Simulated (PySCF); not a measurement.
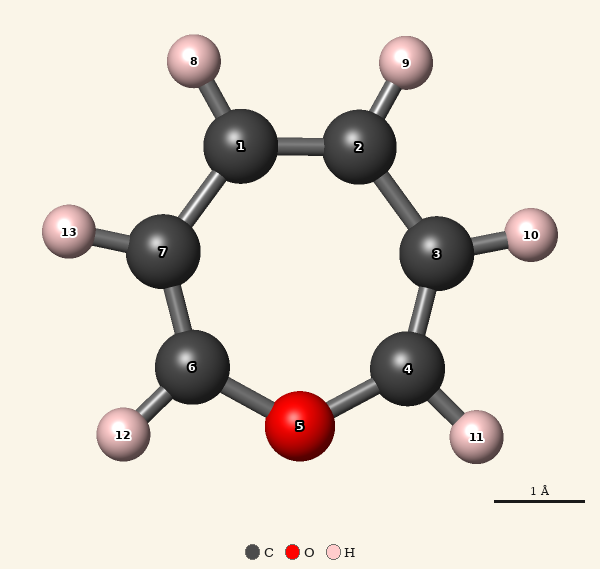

The structure as given in the input (ball-and-stick view, seen on its broad side; atoms are numbered from 1 in the order of the input).

# Saddle-point search, with input and output: C6H6O

C6H6O, SMILES C1=CC=COC=C1, computed with PBE0-D3(BJ)/def2-SVP saddle search from the GFN2-xTB point and Hessian, gas phase (PySCF 2.14.0).

**The input**
```
{"job": {"xc": "PBE0", "basis": "def2-SVP", "kind": "refine"}, "charge": 0, "multiplicity": 1}
C     -0.374850     1.411671    -0.028890
C      0.924981     1.130617    -0.016331
C      1.526296    -0.208673     0.012585
C      0.933893    -1.395827     0.031357
O     -0.384282    -1.775862     0.030782
C     -1.427497    -0.885236     0.008922
C     -1.476139     0.440533    -0.016159
H     -0.689424     2.445736    -0.050588
H      1.638980     1.942283    -0.028120
H      2.606457    -0.221020     0.019065
H      1.531587    -2.299004     0.051574
H     -2.345157    -1.460756     0.015065
H     -2.464845     0.875537    -0.029262
```

The first line tells a small driver script what to run in PySCF; the rest is the geometry in Å.

Hardware: 1 CPU thread, shared host.

Run as:
```bash
OMP_NUM_THREADS=1 python <driver script> task.json out
```

**What the program printed**
```
step      E/eV     max force
  0     -8349.04019   0.8467
  1     -8349.08130   0.1715
  2     -8349.08188   0.0272
  3     -8349.08191   0.0014
```

**Trajectory as extended XYZ (Å, eV, eV/Å), 4 frames, from step=0 to step=3**
```
13
Properties=species:S:1:pos:R:3:forces:R:3 step=0 energy=-8349.04019
C    -0.3749    1.4117   -0.0289   -0.5330  -0.1920   0.0010
C     0.9250    1.1306   -0.0163    0.4060  -0.3940   0.0090
C     1.5263   -0.2087    0.0126   -0.3790   0.7570  -0.0170
C     0.9339   -1.3958    0.0314   -0.4400  -0.6980   0.0100
O    -0.3843   -1.7759    0.0308    0.1240   0.5610  -0.0100
C    -1.4275   -0.8852    0.0089    0.1110  -0.8160   0.0160
C    -1.4761    0.4405   -0.0162    0.6580   0.5320  -0.0070
H    -0.6894    2.4457   -0.0506   -0.0300   0.4640  -0.0090
H     1.6390    1.9423   -0.0281    0.2180   0.4100  -0.0070
H     2.6065   -0.2210    0.0191    0.4370  -0.1980   0.0060
H     1.5316   -2.2990    0.0516    0.2400  -0.2740   0.0070
H    -2.3452   -1.4608    0.0151   -0.3330  -0.1500   0.0010
H    -2.4648    0.8755   -0.0293   -0.4800   0.0000  -0.0020
13
Properties=species:S:1:pos:R:3:forces:R:3 step=1 energy=-8349.08130
C    -0.3781    1.4232   -0.0289    0.0470   0.0690  -0.0020
C     0.9327    1.1398   -0.0166   -0.0150   0.0820  -0.0010
C     1.5213   -0.2028    0.0121    0.1420  -0.0960   0.0030
C     0.9333   -1.4058    0.0317   -0.0450   0.0620  -0.0020
O    -0.3827   -1.7689    0.0311   -0.0090  -0.0390   0.0010
C    -1.4310   -0.8946    0.0091    0.0670   0.0380   0.0000
C    -1.4692    0.4438   -0.0163   -0.1690  -0.0290   0.0000
H    -0.6809    2.4743   -0.0505    0.0030  -0.0370   0.0010
H     1.6431    1.9718   -0.0286   -0.0190  -0.0320   0.0000
H     2.6153   -0.2532    0.0192   -0.0820   0.0110  -0.0010
H     1.5445   -2.3111    0.0523   -0.0120   0.0000   0.0000
H    -2.3620   -1.4664    0.0148    0.0110  -0.0050   0.0000
H    -2.4863    0.8499   -0.0293    0.0790  -0.0240   0.0010
13
Properties=species:S:1:pos:R:3:forces:R:3 step=2 energy=-8349.08188
C    -0.3778    1.4243   -0.0292   -0.0110  -0.0060   0.0000
C     0.9328    1.1409   -0.0168    0.0070  -0.0100   0.0000
C     1.5233   -0.2038    0.0124   -0.0190   0.0130   0.0000
C     0.9319   -1.4046    0.0314    0.0230  -0.0140   0.0010
O    -0.3828   -1.7691    0.0297    0.0000   0.0010   0.0000
C    -1.4293   -0.8941    0.0088   -0.0270  -0.0030   0.0000
C    -1.4714    0.4438   -0.0160    0.0230   0.0040   0.0000
H    -0.6812    2.4742   -0.0510   -0.0010  -0.0030   0.0000
H     1.6432    1.9716   -0.0291    0.0000  -0.0030   0.0000
H     2.6147   -0.2539    0.0204    0.0060   0.0020   0.0000
H     1.5421   -2.3110    0.0525   -0.0060   0.0090   0.0000
H    -2.3597   -1.4673    0.0151    0.0100   0.0050   0.0000
H    -2.4859    0.8490   -0.0281   -0.0040   0.0040   0.0000
13
Properties=species:S:1:pos:R:3:forces:R:3 step=3 energy=-8349.08191
C    -0.3778    1.4240   -0.0290    0.0000  -0.0010   0.0000
C     0.9328    1.1406   -0.0166    0.0000  -0.0010   0.0000
C     1.5231   -0.2036    0.0122   -0.0010   0.0000   0.0000
C     0.9323   -1.4048    0.0316    0.0000   0.0010   0.0000
O    -0.3828   -1.7690    0.0310    0.0000   0.0000   0.0000
C    -1.4298   -0.8941    0.0091    0.0010   0.0010   0.0000
C    -1.4711    0.4438   -0.0163    0.0010   0.0000   0.0000
H    -0.6815    2.4738   -0.0506    0.0000   0.0000   0.0000
H     1.6433    1.9711   -0.0285    0.0000   0.0000   0.0000
H     2.6146   -0.2531    0.0193    0.0010   0.0000   0.0000
H     1.5422   -2.3110    0.0522    0.0000   0.0000   0.0000
H    -2.3597   -1.4673    0.0150    0.0000   0.0000   0.0000
H    -2.4856    0.8497   -0.0292   -0.0010   0.0000   0.0000
```

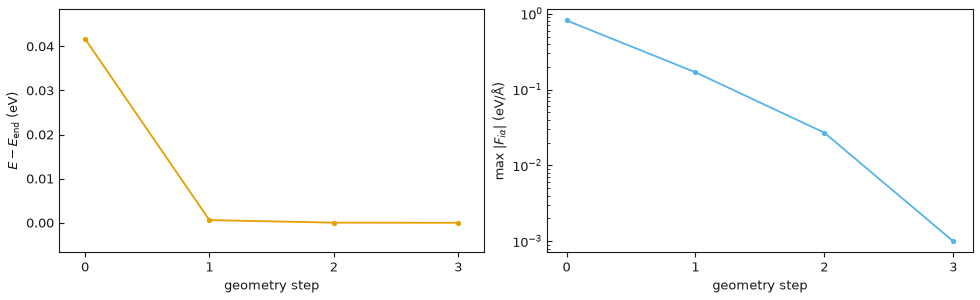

Progress of the saddle-point search, step by step (steps are counted from 0).

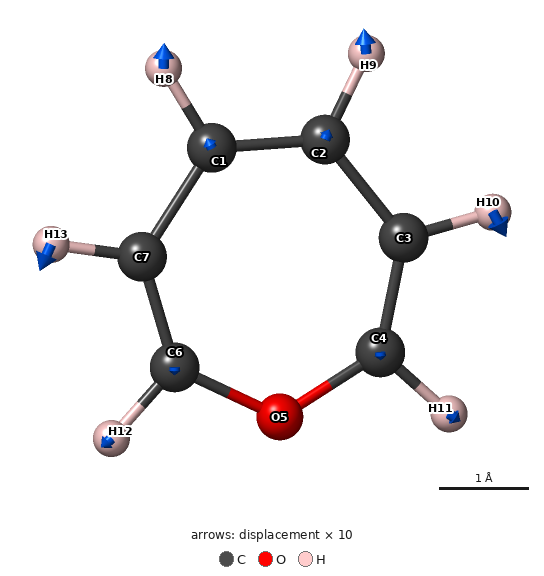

The starting structure with the displacements as blue arrows, magnified 10 times (ball-and-stick view, seen at a tilt). The two geometries are laid on each other by the best rigid fit. Over 3 geometry steps the energy falls by 0.042 eV. The largest force component goes from 0.82 to 0.001 eV/Å. The largest moves after the best rigid fit, 0.033 Å, are those of H10 and H13. Largest moves by element: H 0.033 Å, C 0.013 Å, O 0.007 Å. Distances before and after: C1–H8 1.081 → 1.093 Å, C1–C2 1.330 → 1.341 Å, C4–O5 1.372 → 1.365 Å. Among the angles that change: C6–C7–H13 115.9° → 113.6°. (Atoms are counted from 1 in the order of the input.)

**Summary**

```csv
quantity,value
outcome,converged
total energy,−306.823103 hartree
wall time,36 s
peak memory,0.6 GiB
```

Hardware: one thread of Intel Xeon at 2.6 GHz. The machine was shared with other jobs.
